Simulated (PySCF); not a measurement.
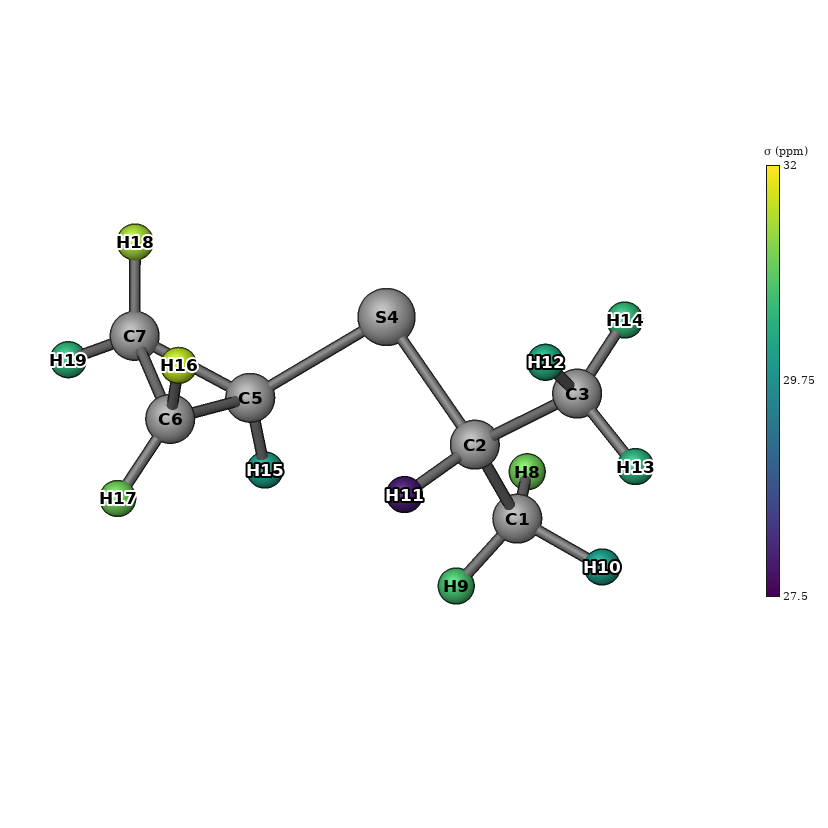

Atoms are coloured by their isotropic NMR shieldings (H only, the others grey). Geometry: a frame of a GFN2-xTB molecular-dynamics simulation, not a minimum. Properties computed with GIAO PBE0/pcSseg-1 NMR shielding, non-relativistic, gas phase (PySCF 2.14.0).

Question: Which H atom is the most shielded (lowest chemical shift)?

Answer: H16 (31.53 ppm).

Question: Which H atom is the least shielded (highest chemical shift)?

Answer: H11 (27.88 ppm).

Question: How wide is the range of H shifts?

Answer: 3.65 ppm.

List the isotropic NMR shieldings of the H atoms.

```tsv
atom	σ (ppm)
H8	31.02
H9	30.69
H10	30.01
H11	27.88
H12	30.26
H13	30.37
H14	30.50
H15	30.05
H16	31.53
H17	31.01
H18	31.40
H19	30.45
```

Timing: the PBE0/pcSseg-1 NMR shielding run behind this (19 atoms in its input) took 60 s of wall time on one thread (processor not recorded).
